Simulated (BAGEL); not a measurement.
**One shape, several levels: singlet CH5OSi+**

Aim: a comparison of 6 runs (HF/STO-3G, HF/3-21G, HF/aug-cc-pVDZ, B3LYP/aug-cc-pVDZ, PBE0/aug-cc-pVDZ, RI-MP2/aug-cc-pVDZ) of singlet CH5OSi+. 

The calculation is run with BAGEL 1.2.2.

22 further runs of the same task are left out: 22 set aside as unsound or not needed.

### 1 The system as given

The species is CH5OSi+ (8 atoms), meant as a singlet with charge +1. As SMILES of the parent species, `C[SiH]O`. Geometry: relaxed at PBE0-D4/def2-TZVP. This is one conformer, not always the lowest. That shape belongs to the parent species and isn't relaxed for this state.

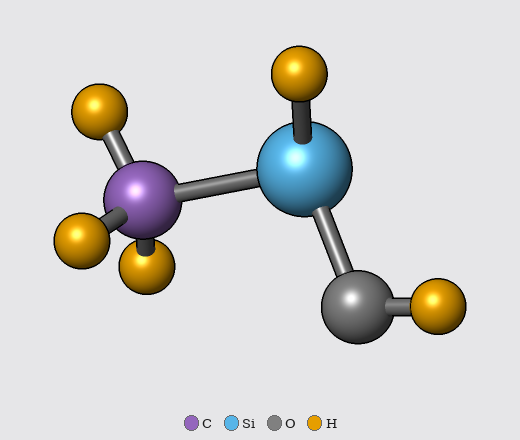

Viewed from a chosen angle; carbon purple, silicon blue, oxygen grey, hydrogen amber.

### 2 The energy at HF/STO-3G (density fitting with qzvpp-jkfit) (run 1)

Input file input.json:

```json
{ "bagel": [

{
  "title": "molecule",
  "basis": "sto-3g",
  "df_basis": "qzvpp-jkfit",
  "angstrom": true,
  "geometry": [
    { "atom": "C", "xyz": [      -0.688200,       0.901800,      -0.099400 ] },
    { "atom": "Si", "xyz": [       0.670300,      -0.323400,      -0.458400 ] },
    { "atom": "O", "xyz": [       0.201200,      -1.753600,       0.234600 ] },
    { "atom": "H", "xyz": [      -1.628600,       0.589000,      -0.557100 ] },
    { "atom": "H", "xyz": [      -0.424700,       1.887000,      -0.490900 ] },
    { "atom": "H", "xyz": [      -0.841600,       0.986400,       0.980700 ] },
    { "atom": "H", "xyz": [       1.974600,       0.132900,       0.129400 ] },
    { "atom": "H", "xyz": [       0.828900,      -2.477200,       0.205400 ] }
  ]
},

{
  "title": "hf",
  "charge": 1
},

{
  "title": "print",
  "file": "orbitals.molden",
  "orbitals": true
}

]}
```

On the command line:

```console
BAGEL_NUM_THREADS=1 BAGEL input.json > input.out
```

The log of the run:

```text
* using 1 threads per process

  ===============================================================
  ===============================================================

  *** Geometry ***

  { "atom" : "C", "xyz" : [     -1.300510,      1.704155,     -0.187839 ] },
  { "atom" : "Si", "xyz" : [      1.266683,     -0.611137,     -0.866250 ] },
  { "atom" : "O", "xyz" : [      0.380213,     -3.313824,      0.443330 ] },
  { "atom" : "H", "xyz" : [     -3.077608,      1.113049,     -1.052766 ] },
  { "atom" : "H", "xyz" : [     -0.802567,      3.565913,     -0.927667 ] },
  { "atom" : "H", "xyz" : [     -1.590394,      1.864026,      1.853254 ] },
  { "atom" : "H", "xyz" : [      3.731453,      0.251145,      0.244531 ] },
  { "atom" : "H", "xyz" : [      1.566394,     -4.681230,      0.388150 ] },

  Number of auxiliary basis functions:      370

  Since a DF basis is specified, we compute 2- and 3-index integrals:
    o Being stored without compression. Storage requirement is 0.002 GB

  Number of basis functions:       24
  Number of electrons      :       33

    * METHOD: MOLECULE                             0.09

  *** RHF ***

  === Nuclear Repulsion ===
   108.4498116219

      * DIIS with orbital gradients will be used.

  === RHF iteration (sto-3g) ===
      0       -399.46364103          0.01930316           0.01
      1       -399.52437807          0.01106092           0.01
      2       -399.54249755          0.00145653           0.01
      3       -399.54319110          0.00039268           0.01
      4       -399.54326492          0.00015552           0.01
      5       -399.54327980          0.00004133           0.01
      6       -399.54328079          0.00001402           0.01
      7       -399.54328089          0.00000571           0.01
      8       -399.54328091          0.00000239           0.01
      9       -399.54328091          0.00000121           0.01
     10       -399.54328091          0.00000043           0.01
     11       -399.54328091          0.00000018           0.01
     12       -399.54328091          0.00000007           0.01
     13       -399.54328091          0.00000003           0.01
     14       -399.54328091          0.00000001           0.01
     15       -399.54328091          0.00000001           0.01
    * SCF iteration converged.

    * Permanent dipole moment:
           (   -1.106833,     0.136066,     0.877235) a.u.

    * METHOD: HF                                   0.19

    * METHOD: PRINT                                0.00

  ===============================================================
```

It took 0.4 s on 1 thread of Arm Neoverse V1, shared host.

### 3 The energy at HF/3-21G (density fitting with qzvpp-jkfit) (run 2)

Input file job.json:

```json
{ "bagel": [

{
  "title": "molecule",
  "basis": "3-21g",
  "df_basis": "qzvpp-jkfit",
  "angstrom": true,
  "geometry": [
    { "atom": "C", "xyz": [      -0.688200,       0.901800,      -0.099400 ] },
    { "atom": "Si", "xyz": [       0.670300,      -0.323400,      -0.458400 ] },
    { "atom": "O", "xyz": [       0.201200,      -1.753600,       0.234600 ] },
    { "atom": "H", "xyz": [      -1.628600,       0.589000,      -0.557100 ] },
    { "atom": "H", "xyz": [      -0.424700,       1.887000,      -0.490900 ] },
    { "atom": "H", "xyz": [      -0.841600,       0.986400,       0.980700 ] },
    { "atom": "H", "xyz": [       1.974600,       0.132900,       0.129400 ] },
    { "atom": "H", "xyz": [       0.828900,      -2.477200,       0.205400 ] }
  ]
},

{
  "title": "hf",
  "charge": 1
},

{
  "title": "print",
  "file": "orbitals.molden",
  "orbitals": true
}

]}
```

On the command line:

```console
BAGEL_NUM_THREADS=1 BAGEL job.json > job.out
```

The log of the run:

```text
* using 1 threads per process

  ===============================================================
  ===============================================================

  *** Geometry ***

  { "atom" : "C", "xyz" : [     -1.300510,      1.704155,     -0.187839 ] },
  { "atom" : "Si", "xyz" : [      1.266683,     -0.611137,     -0.866250 ] },
  { "atom" : "O", "xyz" : [      0.380213,     -3.313824,      0.443330 ] },
  { "atom" : "H", "xyz" : [     -3.077608,      1.113049,     -1.052766 ] },
  { "atom" : "H", "xyz" : [     -0.802567,      3.565913,     -0.927667 ] },
  { "atom" : "H", "xyz" : [     -1.590394,      1.864026,      1.853254 ] },
  { "atom" : "H", "xyz" : [      3.731453,      0.251145,      0.244531 ] },
  { "atom" : "H", "xyz" : [      1.566394,     -4.681230,      0.388150 ] },

  Number of auxiliary basis functions:      370

  Since a DF basis is specified, we compute 2- and 3-index integrals:
    o Being stored without compression. Storage requirement is 0.005 GB

  Number of basis functions:       41
  Number of electrons      :       33

    * METHOD: MOLECULE                             0.09

  *** RHF ***

  === Nuclear Repulsion ===
   108.4498116219

      * DIIS with orbital gradients will be used.

  === RHF iteration (3-21g) ===
      0       -401.98979158          0.03050667           0.01
      1       -402.07868286          0.02163759           0.01
      2       -402.12979808          0.00233210           0.01
      3       -402.13089254          0.00075127           0.01
      4       -402.13101890          0.00021022           0.01
      5       -402.13103769          0.00005889           0.01
      6       -402.13103967          0.00001681           0.01
      7       -402.13103985          0.00000560           0.01
      8       -402.13103987          0.00000229           0.01
      9       -402.13103987          0.00000098           0.01
     10       -402.13103987          0.00000025           0.01
     11       -402.13103987          0.00000011           0.01
     12       -402.13103987          0.00000005           0.01
     13       -402.13103987          0.00000002           0.01
     14       -402.13103987          0.00000001           0.01
    * SCF iteration converged.

    * Permanent dipole moment:
           (   -1.183042,    -0.081654,     1.057179) a.u.

    * METHOD: HF                                   0.27

    * METHOD: PRINT                                0.01

  ===============================================================
```

Wall time 0.5 s (1 thread of Arm Neoverse V1, shared host).

Run 3 isn't shown in full; the table further down has it.

### 4 The energy at B3LYP/aug-cc-pVDZ (density fitting with qzvpp-jkfit) (run 4)

job.json, as its differences from that of step 3:

```diff
@@ -4,5 +4,5 @@
   "title": "molecule",
-  "basis": "3-21g",
+  "basis": "aug-cc-pvdz.json",
   "df_basis": "qzvpp-jkfit",
-  "angstrom": true,
+  "angstrom": "true",
   "geometry": [
@@ -19,12 +19,5 @@
 
-{
-  "title": "hf",
-  "charge": 1
-},
+{ "title": "ks", "xc_func": "b3lyp", "charge": 1 },
 
-{
-  "title": "print",
-  "file": "orbitals.molden",
-  "orbitals": true
-}
+{ "title": "print", "file": "orbitals.molden", "orbitals": "true" }
```

The basis set aug-cc-pVDZ is read from a file made from the Basis Set Exchange's data (not shown).

On the command line:

```console
BAGEL_NUM_THREADS=1 BAGEL job.json > job.out
```

The log of the run:

```text
* using 1 threads per process

  ===============================================================
  ===============================================================

  *** Geometry ***

  { "atom" : "C", "xyz" : [     -1.300510,      1.704155,     -0.187839 ] },
  { "atom" : "Si", "xyz" : [      1.266683,     -0.611137,     -0.866250 ] },
  { "atom" : "O", "xyz" : [      0.380213,     -3.313824,      0.443330 ] },
  { "atom" : "H", "xyz" : [     -3.077608,      1.113049,     -1.052766 ] },
  { "atom" : "H", "xyz" : [     -0.802567,      3.565913,     -0.927667 ] },
  { "atom" : "H", "xyz" : [     -1.590394,      1.864026,      1.853254 ] },
  { "atom" : "H", "xyz" : [      3.731453,      0.251145,      0.244531 ] },
  { "atom" : "H", "xyz" : [      1.566394,     -4.681230,      0.388150 ] },

  Number of auxiliary basis functions:      370

  Since a DF basis is specified, we compute 2- and 3-index integrals:
    o Being stored without compression. Storage requirement is 0.041 GB

  Number of basis functions:      118
  Number of electrons      :       33

    * METHOD: MOLECULE                             0.18

  *** Kohn-Sham DFT ***

    * Removing 13616 points whose weight is below 1.00e-10
    * Grid points: 105632

  === Nuclear Repulsion ===
   108.4498116219

       - DIIS with orbital gradients will be used.

  === KS iteration (b3lyp / aug-cc-pvdz.json) ===
      0       -383.57074141          0.06795225           0.41
      1       -362.61927219          0.12899243           0.41
      2       -360.13012550          0.18358973           0.41
      3       -389.36754874          0.09468689           0.40
      4       -404.14527688          0.04497069           0.40
      5       -405.07023819          0.03163596           0.41
      6       -405.50177955          0.01003674           0.42
      7       -405.53727962          0.00775877           0.40
      8       -405.57294558          0.00144865           0.41
      9       -405.57377861          0.00068239           0.42
     10       -405.57401858          0.00007394           0.42
     11       -405.57402108          0.00002511           0.43
     12       -405.57402133          0.00000525           0.42
     13       -405.57402135          0.00000224           0.42
     14       -405.57402135          0.00000300           0.42
     15       -405.57402135          0.00000034           0.42
     16       -405.57402135          0.00000011           0.40
     17       -405.57402135          0.00000003           0.42
     18       -405.57402135          0.00000001           0.42
    * SCF iteration converged.

    * Permanent dipole moment:
           (   -0.797863,    -0.127727,     0.686804) a.u.

    * METHOD: KS                                   8.53

    * METHOD: PRINT                                0.04

  ===============================================================
```

Wall time 9 s (1 thread of Arm Neoverse V1, shared host); peak memory 0.56 GiB.

Run 5 isn't shown in full; the table further down has it.

### 5 A single-point energy at RI-MP2/aug-cc-pVDZ (density fitting with qzvpp-jkfit) (run 6)

Input file mp2.json:

```json
{ "bagel" : [

{
  "title" : "molecule",
  "basis" : "aug-cc-pvdz.json",
  "df_basis" : "qzvpp-jkfit",
  "angstrom" : true,
  "geometry" : [
    { "atom" : "C", "xyz" : [      -0.688200,       0.901800,      -0.099400 ] },
    { "atom" : "Si", "xyz" : [       0.670300,      -0.323400,      -0.458400 ] },
    { "atom" : "O", "xyz" : [       0.201200,      -1.753600,       0.234600 ] },
    { "atom" : "H", "xyz" : [      -1.628600,       0.589000,      -0.557100 ] },
    { "atom" : "H", "xyz" : [      -0.424700,       1.887000,      -0.490900 ] },
    { "atom" : "H", "xyz" : [      -0.841600,       0.986400,       0.980700 ] },
    { "atom" : "H", "xyz" : [       1.974600,       0.132900,       0.129400 ] },
    { "atom" : "H", "xyz" : [       0.828900,      -2.477200,       0.205400 ] }
  ]
},

{ "title" : "hf", "charge" : 1 },

{ "title" : "mp2", "charge" : 1, "ncore" : 7 }

]}
```

The basis set aug-cc-pVDZ is read from a file made from the Basis Set Exchange's data (not shown).

On the command line:

```console
BAGEL_NUM_THREADS=1 BAGEL mp2.json > mp2.out
```

The log of the run:

```text
* using 1 threads per process

  ===============================================================
  ===============================================================

  *** Geometry ***

  { "atom" : "C", "xyz" : [     -1.300510,      1.704155,     -0.187839 ] },
  { "atom" : "Si", "xyz" : [      1.266683,     -0.611137,     -0.866250 ] },
  { "atom" : "O", "xyz" : [      0.380213,     -3.313824,      0.443330 ] },
  { "atom" : "H", "xyz" : [     -3.077608,      1.113049,     -1.052766 ] },
  { "atom" : "H", "xyz" : [     -0.802567,      3.565913,     -0.927667 ] },
  { "atom" : "H", "xyz" : [     -1.590394,      1.864026,      1.853254 ] },
  { "atom" : "H", "xyz" : [      3.731453,      0.251145,      0.244531 ] },
  { "atom" : "H", "xyz" : [      1.566394,     -4.681230,      0.388150 ] },

  Number of auxiliary basis functions:      370

  Since a DF basis is specified, we compute 2- and 3-index integrals:
    o Being stored without compression. Storage requirement is 0.041 GB

  Number of basis functions:      118
  Number of electrons      :       33

    * METHOD: MOLECULE                             0.18

  *** RHF ***

  === Nuclear Repulsion ===
   108.4498116219

      * DIIS with orbital gradients will be used.

  === RHF iteration (aug-cc-pvdz.json) ===
      0       -403.98337100          0.02068974           0.05
      1       -404.18076678          0.01528550           0.05
      2       -404.31281219          0.00235192           0.05
      3       -404.31610050          0.00103154           0.05
      4       -404.31694231          0.00021168           0.05
      5       -404.31699280          0.00006159           0.05
      6       -404.31699931          0.00002776           0.05
      7       -404.31700072          0.00000898           0.05
      8       -404.31700088          0.00000407           0.05
      9       -404.31700090          0.00000123           0.05
     10       -404.31700090          0.00000043           0.05
     11       -404.31700090          0.00000015           0.05
     12       -404.31700090          0.00000007           0.05
     13       -404.31700090          0.00000002           0.05
     14       -404.31700090          0.00000001           0.05
    * SCF iteration converged.

    * Permanent dipole moment:
           (   -0.929255,    -0.186714,     0.913533) a.u.

    * METHOD: HF                                   0.95

  *** RHF ***

  === Nuclear Repulsion ===
   108.4498116219

      * DIIS with orbital gradients will be used.

  === RHF iteration (aug-cc-pvdz.json) ===
      0       -404.31700090          0.00000001           0.05
    * SCF iteration converged.

    * Permanent dipole moment:
           (   -0.929255,    -0.186714,     0.913533) a.u.

  === DF-MP2 calculation ===

    * freezing 7 orbitals
    * 3-index integral transformation done
    * assembly done

      MP2 correlation energy:   -0.4427202638      0.04

      MP2 total energy:       -404.7597211685

    * METHOD: MP2                                  0.16

  ===============================================================
```

Wall time 1.4 s (1 thread of Arm Neoverse V1, shared host); peak memory 0.12 GiB.

### 6 The series

| run | level | frozen core orbitals | energy (Eh) | HOMO energy (eV) | LUMO energy (eV) | HOMO–LUMO gap (eV) | wall time |
| --- | --- | --- | --- | --- | --- | --- | --- |
| 1 | HF/STO-3G (density fitting with qzvpp-jkfit) | – | -399.543281 | -17.20 | -4.15 | 13.06 | 0.4 s |
| 2 | HF/3-21G (density fitting with qzvpp-jkfit) | – | -402.131040 | -18.51 | -6.76 | 11.75 | 0.5 s |
| 3 | HF/aug-cc-pVDZ (density fitting with qzvpp-jkfit) | – | -404.317001 | -18.57 | -6.68 | 11.89 | 1.2 s |
| 4 | B3LYP/aug-cc-pVDZ (density fitting with qzvpp-jkfit) | – | -405.574021 | -15.14 | -10.20 | 4.93 | 9 s |
| 5 | PBE0/aug-cc-pVDZ (density fitting with qzvpp-jkfit) | – | -405.297721 | -15.35 | -9.94 | 5.41 | 9 s |
| 6 | RI-MP2/aug-cc-pVDZ (density fitting with qzvpp-jkfit) | 7 | -404.759721 | – | – | – | 1.4 s |

### 7 Summary of results

| quantity | value |
| --- | --- |
| run 6: total energy | -404.75972 Eh |
| run 6: correlation energy (7 core orbitals frozen) | -442.7 mEh |

What this shows: Over runs 1, 2, 3, 4, 5 the HOMO–LUMO gap runs from 4.93 eV (B3LYP/aug-cc-pVDZ) to 13.06 eV (HF/STO-3G). The two ends differ in method and basis. Totals of different functionals can't be ranked against each other. In run 1 the basis is minimal, so the values are rough. All runs together took 22 s, the longest 9 s.
